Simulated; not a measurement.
# Dielectric response of NaI (001) films, part 3 of 5

How well do thin rocksalt NaI (001) films screen a perpendicular field?

Plane-wave DFT, PBEsol, built-in PAW (the session's first sound run).

So far. Step 8 (Field on, atoms free, 6 atoms, field -0.05 V/Å): The dipole is -0.0521 e·Å, and the gap on the mesh 3.728 eV.

## 9. Response with the atoms relaxed, 6 atoms, units 3

This step: plane-wave DFT, PBEsol, built-in PAW; response to a field along the normal, atoms relaxed.

The two relaxed runs give the static response.

This step gave:

| Quantity | Value |
| --- | --- |
| equivalent conductor thickness p/(ε₀AE) | 9.013 Å |
| distance between the outer atoms | 6.475 Å |

Local field over the applied field, running mean. From the potentials at -0.05 and 0.05 V/Å; running mean over 3.235 Å, taken twice. Local field over applied field against z:

| z (Å) | local field over applied field |
| --- | --- |
| 6 | 0.823 |
| 8 | 0.390 |
| 10 | 0.136 |
| 12 | 0.120 |
| 14 | 0.113 |
| 16 | 0.336 |
| 18 | 0.701 |
| 20 | 0.973 |

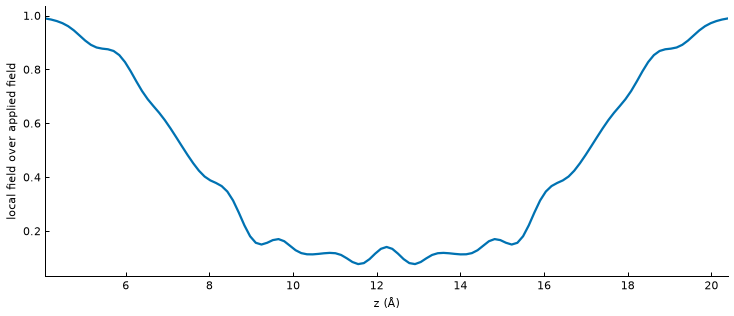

Local field over applied field against z.

The induced dipole is that of a conductor 9.01 Å thick.

## 10. Relaxing the film, 10 atoms, units 5

This step: plane-wave DFT, PBEsol, built-in PAW.

System of this step: NaI (001), 5 units. The cell holds 10 atoms: 5 Na and 5 I. Cell: a = 4.575 Å, b = 4.575 Å, c = 30.940 Å, α = 90.0°, β = 90.0°, γ = 90.0°. It derives from NaI (rocksalt NaI). Vacuum lies along c.

The next thickness, treated alike, so that differences show the interior and the faces cancel.

The input, input.yaml:

```yaml
crystal:
  lattice:
    - [4.57498087, 0.0, 0.0]
    - [0.0, 4.57498087, 0.0]
    - [0.0, 0.0, 30.94]
  atoms:
    - { symbol: Na, position: [0.5, 0.5, 0.290885585] }
    - { symbol: I, position: [0.0, 0.0, 0.290885585] }
    - { symbol: Na, position: [0.0, 0.0, 0.3954427925] }
    - { symbol: I, position: [0.5, 0.5, 0.3954427925] }
    - { symbol: Na, position: [0.5, 0.5, 0.5] }
    - { symbol: I, position: [0.0, 0.0, 0.5] }
    - { symbol: Na, position: [0.0, 0.0, 0.6045572075] }
    - { symbol: I, position: [0.5, 0.5, 0.6045572075] }
    - { symbol: Na, position: [0.5, 0.5, 0.709114415] }
    - { symbol: I, position: [0.0, 0.0, 0.709114415] }
kpoints:
  mp_grid: { grid: [6, 6, 1] }
hamiltonian:
  xc: pbesol
scf:
  occupations: { method: fixed }
  convergence: { dr2_threshold: 1.0e-09 }
efield:
  axis: 3
  dipole_correction: true
  ramp_position: 0.97
  ramp_width: 0.06
relax:
  f_tol: 0.003
  max_steps: 100
output:
  write_potential: true
  write_density: true
  volumetric_format: npy
```

On the command line:

```sh
$ dft run input.yaml --threads 4 --pin off --max-ram 12288MiB --backend cpu --events-out ev --progress --plain --runs-dir out
```

Numbers of over 12 decimals in the logs are rounded to 6 here.

Output:

```text
[...]
Crystal: 10 atoms, lattice volume = 647.588 Å³
Basis set: ecut = 420 eV, 12703 PW (Γ), exchange–correlation on 64×64×432 points (8 copies of the dense FFT grid, shifted against one another)
Bands: 78, of which v1, the nominal top of the filled ones, is band 65 counted from 1 (64 counted from 0)
Symmetry: 8 space group operations
k-points: 10 of 36
[...]
- { symbol: I, position: [0, 0.0, 0.291900] }
    - { symbol: Na, position: [0, 0.0, 0.395565] }
    - { symbol: I, position: [0.5, 0.5, 0.397742] }
    - { symbol: Na, position: [0.5, 0.5, 0.500000] }
    - { symbol: I, position: [0, 0.0, 0.500000] }
    - { symbol: Na, position: [0, 0.0, 0.604435] }
    - { symbol: I, position: [0.5, 0.5, 0.602258] }
    - { symbol: Na, position: [0.5, 0.5, 0.702677] }
    - { symbol: I, position: [0, 0.0, 0.708100] }
[key lines of the parts left out:]
SCF converged after 6 iterations
Free energy (F): -44553.083277 eV
Fermi energy:    -1.276576 eV
Dipole field:    D = 0.000000 V/Å  (p = 0.000000 e·Å, saw-weighted, corrected)
Work function:   Φ+ = 5.9117 eV   Φ− = 5.9117 eV
```

The job ended after 50 s (4 threads of Arm Neoverse V1, shared host; peak memory 1.4 GiB; 3.3 min of CPU time).

Step by step:

```csv
step,energy less that of the first step (eV),largest force component (eV/Å)
1,0.0000,0.1639
2,-0.0243,0.0774
3,-0.0301,0.0378
4,-0.0308,0.0108
5,-0.0309,0.0008
```

The run keeps the 8 symmetry operations that it works with, so distortions that break them were not tested.

The atoms that moved most (Å):

| atom | dx | dy | dz | length |
| --- | --- | --- | --- | --- |
| Na9 | 0.000 | 0.000 | -0.199 | 0.199 |
| Na1 | 0.000 | 0.000 | 0.199 | 0.199 |
| I4 | 0.000 | 0.000 | 0.071 | 0.071 |
| I8 | 0.000 | 0.000 | -0.071 | 0.071 |
| I2 | 0.000 | 0.000 | 0.031 | 0.031 |
| I10 | 0.000 | 0.000 | -0.031 | 0.031 |

The relaxation took 5 steps and lowered the energy by 0.031 eV; the largest force on the free atoms ends at 7.5e-4 eV/Å.

The gap is 3.65 eV, with the valence edge 5.91 eV and the conduction edge 2.26 eV under the upper vacuum level.

## 11. The relaxed film, single point, 10 atoms, units 5

The next thickness, treated alike, so that differences show the interior and the faces cancel.

input.yaml, the sections that differ from step 10:

```yaml
crystal:
  lattice:
    - [4.57498087, 0.0, 0.0]
    - [0.0, 4.57498087, 0.0]
    - [0.0, 0.0, 30.94]
  atoms:
    - { symbol: Na, position: [0.5, 0.5, 0.2973234545] }
    - { symbol: I, position: [0.0, 0.0, 0.2919003485] }
    - { symbol: Na, position: [0.0, 0.0, 0.3955646286] }
    - { symbol: I, position: [0.5, 0.5, 0.3977417783] }
    - { symbol: Na, position: [0.5, 0.5, 0.4999999988] }
    - { symbol: I, position: [0.0, 0.0, 0.4999999988] }
    - { symbol: Na, position: [0.0, 0.0, 0.6044353654] }
    - { symbol: I, position: [0.5, 0.5, 0.6022582243] }
    - { symbol: Na, position: [0.5, 0.5, 0.7026765442] }
    - { symbol: I, position: [0.0, 0.0, 0.7080996587] }
output:
  eigenvalues: true
  write_potential: true
  write_density: true
  volumetric_format: npy
  elf: true
# kpoints, hamiltonian, scf, efield: as in step 10
# relax: removed
```

Output:

```text
[...]
Crystal: 10 atoms, lattice volume = 647.588 Å³
Basis set: ecut = 420 eV, 12703 PW (Γ)
Bands: 78, of which v1, the nominal top of the filled ones, is band 65 counted from 1 (64 counted from 0)
Symmetry: 8 space group operations
k-points: 10 of 36
[...]
k-point 1: bands = [... 61 lower, -1.4376, -1.4240, -1.3629, -1.2952, 2.9371, 3.1195, 3.5923, 3.8422, ... 9 higher]
  k-point 2: bands = [... 61 lower, -1.5107, -1.4887, -1.4239, -1.3677, 3.7705, 3.7727, 3.9692, 4.0264, ... 9 higher]
  k-point 9: bands = [... 61 lower, -2.0688, -2.0688, -1.7575, -1.7375, 3.2509, 3.4924, 3.4925, 4.1754, ... 9 higher]
[key lines of the parts left out:]
SCF converged after 8 iterations
Free energy (F): -44553.083294 eV
Fermi energy:    -1.276600 eV
Dipole field:    D = 0.000001 V/Å  (p = 0.000003 e·Å, saw-weighted, corrected)
Work function:   Φ+ = 5.9117 eV   Φ− = 5.9117 eV
```

Elapsed: 17 s, on 4 threads; peak memory 1.4 GiB; 67 s of CPU time.

The gap is 3.65 eV, with the valence edge 5.91 eV and the conduction edge 2.26 eV under the upper vacuum level.

## 12. Atoms held, 10 atoms, units 5, field 0.1 V/Å

Changes to input.yaml since step 11:

```diff
@@ -22,3 +22,3 @@
   occupations: { method: fixed }
-  convergence: { dr2_threshold: 1.0e-09 }
+  convergence: { dr2_threshold: 1.0e-10 }
 efield:
@@ -28,4 +28,4 @@
   ramp_width: 0.06
+  amplitude: 0.1
 output:
-  eigenvalues: true
   write_potential: true
@@ -33,2 +33 @@
   volumetric_format: npy
-  elf: true
```

Output:

```text
[...]
Crystal: 10 atoms, lattice volume = 647.588 Å³
Basis set: ecut = 420 eV, 12703 PW (Γ)
Bands: 78, of which v1, the nominal top of the filled ones, is band 65 counted from 1 (64 counted from 0)
Symmetry: 8 space group operations
k-points: 10 of 36
[...]
k-point 0: bands = [... 61 lower, -1.4092, -1.3757, -1.2150, -1.2150, 2.3050, 2.7586, 3.2713, 3.5664, ... 9 higher]
  k-point 1: bands = [... 61 lower, -1.4319, -1.4021, -1.3116, -1.2230, 2.8265, 3.1918, 3.5884, 3.8293, ... 9 higher]
  k-point 2: bands = [... 61 lower, -1.5451, -1.4278, -1.4116, -1.2463, 3.5790, 3.8257, 4.0212, 4.0718, ... 9 higher]
  k-point 9: bands = [... 61 lower, -2.0332, -2.0332, -1.9247, -1.5641, 3.1702, 3.4791, 3.5539, 4.1865, ... 9 higher]
[key lines of the parts left out:]
SCF converged after 11 iterations
Free energy (F): -44553.090034 eV
Fermi energy:    -1.215036 eV
Dipole field:    D = 0.037669 V/Å  (p = 0.134809 e·Å, saw-weighted, corrected)
```

Wall time 19 s (4 threads); peak memory 1.4 GiB; 75 s of CPU time.

The dipole is 0.135 e·Å, and the gap on the mesh 3.520 eV.

## 13. Single point, 10 atoms, units 5, field -0.1 V/Å

Changes to input.yaml since step 12:

```diff
@@ -28,3 +28,3 @@
   ramp_width: 0.06
-  amplitude: 0.1
+  amplitude: -0.1
 output:
```

Output:

```text
[...]
Crystal: 10 atoms, lattice volume = 647.588 Å³
Basis set: ecut = 420 eV, 12703 PW (Γ)
Bands: 78, of which v1, the nominal top of the filled ones, is band 65 counted from 1 (64 counted from 0)
Symmetry: 8 space group operations
k-points: 10 of 36
[...]
k-point 0: bands = [... 61 lower, -1.4092, -1.3757, -1.2150, -1.2150, 2.3050, 2.7586, 3.2713, 3.5664, ... 9 higher]
  k-point 1: bands = [... 61 lower, -1.4319, -1.4021, -1.3116, -1.2230, 2.8265, 3.1918, 3.5884, 3.8293, ... 9 higher]
  k-point 2: bands = [... 61 lower, -1.5451, -1.4278, -1.4116, -1.2463, 3.5790, 3.8257, 4.0212, 4.0718, ... 9 higher]
  k-point 9: bands = [... 61 lower, -2.0332, -2.0332, -1.9247, -1.5641, 3.1702, 3.4791, 3.5539, 4.1865, ... 9 higher]
[key lines of the parts left out:]
SCF converged after 11 iterations
Free energy (F): -44553.090034 eV
Fermi energy:    -1.215037 eV
Dipole field:    D = -0.037669 V/Å  (p = -0.134809 e·Å, saw-weighted, corrected)
```

Elapsed: 19 s, on 4 threads; peak memory 1.4 GiB; 75 s of CPU time.

The dipole is -0.135 e·Å, and the gap on the mesh 3.520 eV.

## 14. Response with the atoms held, 10 atoms, units 5

This step: plane-wave DFT, PBEsol, built-in PAW; response to a field along the normal, atoms held.

Local field over the applied field, running mean. From the potentials at -0.1 and 0.1 V/Å; running mean over 3.235 Å, taken twice. Local field over applied field against z:

```csv
z (Å),local field over applied field
5.0,0.966
7.5,0.608
10.0,0.295
12.5,0.290
15.0,0.289
17.5,0.290
20.0,0.285
22.5,0.436
25.0,0.881
```

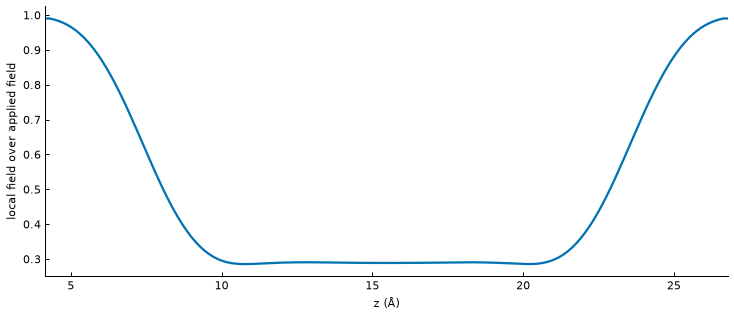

Local field over applied field against z.

The induced dipole is that of a conductor 11.65 Å thick.

## 15. Field on, atoms free, 10 atoms, units 5, field 0.05 V/Å

This step: plane-wave DFT, PBEsol, built-in PAW.

The same pair of relaxations in the field for this thickness.

Changes to input.yaml since step 13:

```diff
@@ -28,3 +28,6 @@
   ramp_width: 0.06
-  amplitude: -0.1
+  amplitude: 0.05
+relax:
+  f_tol: 0.0006
+  max_steps: 70
 output:
```

Output:

```text
[...]
Crystal: 10 atoms, lattice volume = 647.588 Å³
Basis set: ecut = 420 eV, 12703 PW (Γ), exchange–correlation on 64×64×432 points (8 copies of the dense FFT grid, shifted against one another)
Bands: 78, of which v1, the nominal top of the filled ones, is band 65 counted from 1 (64 counted from 0)
Symmetry: 8 space group operations
k-points: 10 of 36
[...]
- { symbol: Na, position: [0.5, 0.5, 0.297528] }
    - { symbol: I, position: [0, 0.0, 0.291649] }
    - { symbol: Na, position: [0, 0.0, 0.395626] }
    - { symbol: I, position: [0.5, 0.5, 0.397690] }
    - { symbol: Na, position: [0.5, 0.5, 0.500183] }
    - { symbol: I, position: [0, 0.0, 0.499834] }
    - { symbol: Na, position: [0, 0.0, 0.604529] }
    - { symbol: I, position: [0.5, 0.5, 0.602211] }
    - { symbol: Na, position: [0.5, 0.5, 0.702896] }
    - { symbol: I, position: [0, 0.0, 0.707855] }
[key lines of the parts left out:]
SCF converged after 7 iterations
Free energy (F): -44553.085354 eV
Fermi energy:    -1.272084 eV
Dipole field:    D = 0.023215 V/Å  (p = 0.083083 e·Å, saw-weighted, corrected)
```

The job ended after 42 s (4 threads; peak memory 1.3 GiB; 2.8 min of CPU time).

Relaxation path:

| step | energy less that of the first step (eV) | largest force component (eV/Å) |
| --- | --- | --- |
| 1 | 0.0000 | 0.0182 |
| 2 | -0.0004 | 0.0065 |
| 3 | -0.0003 | 0.0108 |
| 4 | -0.0004 | 0.0006 |

Relaxation step 3 was tried and not accepted.

The run keeps the 8 symmetry operations that it works with, so distortions that break them were not tested.

The relaxed structure:

```xyz
10
Lattice="4.5750 0.0000 0.0000 0.0000 4.5750 0.0000 0.0000 0.0000 30.9400" Properties=species:S:1:pos:R:3
Na    2.2875    2.2875    9.2055
I     0.0000    0.0000    9.0236
Na    0.0000    0.0000   12.2407
I     2.2875    2.2875   12.3045
Na    2.2875    2.2875   15.4756
I     0.0000    0.0000   15.4649
Na    0.0000    0.0000   18.7041
I     2.2875    2.2875   18.6324
Na    2.2875    2.2875   21.7476
I     0.0000    0.0000   21.9010
```

The relaxation took 4 steps and lowered the energy by 3.9e-4 eV; the largest force on the free atoms ends at 5.8e-4 eV/Å.

The dipole is 0.0831 e·Å, and the gap on the mesh 3.638 eV.

## 16. Relaxing in the field, 10 atoms, units 5, field -0.05 V/Å

The opposite sign, again from the field-free geometry; the difference of the two cancels what relaxes without a field.

Changes to input.yaml since step 15:

```diff
@@ -28,3 +28,3 @@
   ramp_width: 0.06
-  amplitude: 0.05
+  amplitude: -0.05
 relax:
```

Output:

```text
[...]
Crystal: 10 atoms, lattice volume = 647.588 Å³
Basis set: ecut = 420 eV, 12703 PW (Γ), exchange–correlation on 64×64×432 points (8 copies of the dense FFT grid, shifted against one another)
Bands: 78, of which v1, the nominal top of the filled ones, is band 65 counted from 1 (64 counted from 0)
Symmetry: 8 space group operations
k-points: 10 of 36
[...]
- { symbol: Na, position: [0.5, 0.5, 0.297097] }
    - { symbol: I, position: [0, 0.0, 0.292131] }
    - { symbol: Na, position: [0, 0.0, 0.395464] }
    - { symbol: I, position: [0.5, 0.5, 0.397794] }
    - { symbol: Na, position: [0.5, 0.5, 0.499829] }
    - { symbol: I, position: [0, 0.0, 0.500160] }
    - { symbol: Na, position: [0, 0.0, 0.604370] }
    - { symbol: I, position: [0.5, 0.5, 0.602325] }
    - { symbol: Na, position: [0.5, 0.5, 0.702481] }
    - { symbol: I, position: [0, 0.0, 0.708349] }
[key lines of the parts left out:]
SCF converged after 7 iterations
Free energy (F): -44553.085354 eV
Fermi energy:    -1.272164 eV
Dipole field:    D = -0.023211 V/Å  (p = -0.083067 e·Å, saw-weighted, corrected)
```

It took 35 s on 4 threads; peak memory 1.4 GiB; 2.3 min of CPU time.

Relaxation path:

```
step  energy less that of the first step (eV)  largest force component (eV/Å)
   1                                   0.0000                          0.0182
   2                                  -0.0004                          0.0065
   3                                  -0.0004                          0.0005
```

The run keeps the 8 symmetry operations that it works with, so distortions that break them were not tested.

The relaxation took 3 steps and lowered the energy by 3.9e-4 eV; the largest force on the free atoms ends at 4.8e-4 eV/Å.

The dipole is -0.0831 e·Å, and the gap on the mesh 3.639 eV.

## 17. Response with the atoms relaxed, 10 atoms, units 5

This step: plane-wave DFT, PBEsol, built-in PAW; response to a field along the normal, atoms relaxed.

Local field over the applied field, running mean. From the potentials at -0.05 and 0.05 V/Å; running mean over 3.235 Å, taken twice. Table of local field over applied field by z:

| z (Å) | local field over applied field |
| --- | --- |
| 5 | 0.921 |
| 6 | 0.837 |
| 7 | 0.620 |
| 8 | 0.407 |
| 9 | 0.201 |
| 10 | 0.133 |
| 11 | 0.111 |
| 12 | 0.119 |
| 13 | 0.133 |
| 14 | 0.152 |
| 15 | 0.158 |
| 16 | 0.162 |
| 17 | 0.152 |
| 18 | 0.131 |
| 19 | 0.111 |
| 20 | 0.110 |
| 21 | 0.142 |
| 22 | 0.224 |
| 23 | 0.417 |
| 24 | 0.632 |
| 25 | 0.843 |
| 26 | 0.928 |

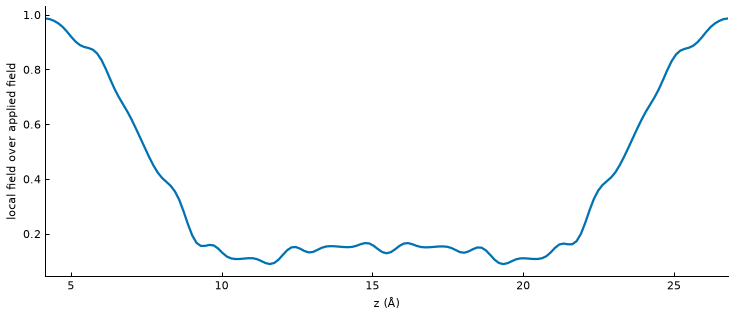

Local field over applied field against z.

The induced dipole is that of a conductor 14.36 Å thick.

(Continued in part 4 of 5.)

[Logs are printed without paths, hosts, clocks, repeated set-up lines and the standing remarks that a program may print on its own settings, such as how far it seeks lower states.]

[Hosts, paths, dates, database ids (printed as entryN), source tags and the programs' standing remarks are cut or masked in the printed files.]

[Maps of the electrostatic potential energy from the program leave out the sawtooth potential of an applied field or a dipole correction, so their vacuum need not be flat; planar profiles and work functions include it.]
